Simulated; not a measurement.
# Neighbours in ScAs, shell by shell

ScAs (space group Pm3̄m, No. 221), a = 3.390 Å. This is the relaxed structure, by PBE.

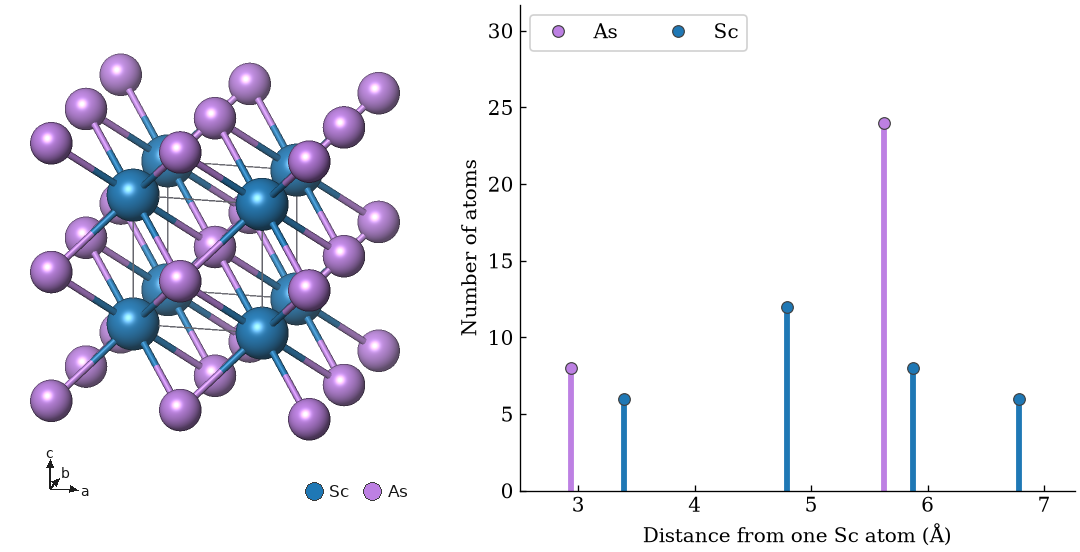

Counting outward from one Sc, the atoms come in shells: 8 As at 2.94 Å, 6 Sc at 3.39 Å, 12 Sc at 4.79 Å and 24 As at 5.62 Å. These are the distances at which a pair distribution function of the crystal peaks. The nearest other Sc atoms lie 3.39 Å away, 1.15 times as far as the first shell.

| distance (Å) | element | atoms |
| --- | --- | --- |
| 2.936 | As | 8 |
| 3.390 | Sc | 6 |
| 4.795 | Sc | 12 |
| 5.622 | As | 24 |
| 5.872 | Sc | 8 |
| 6.780 | Sc | 6 |

The structure was constructed for the calculation and doesn't come from an experiment.

The run (cell relaxation, PBE, ScAs, 2 atoms, k-mesh 12×12×12, cutoff 420 eV) took 1.6 s on 4 threads of Arm Neoverse V2, shared host.
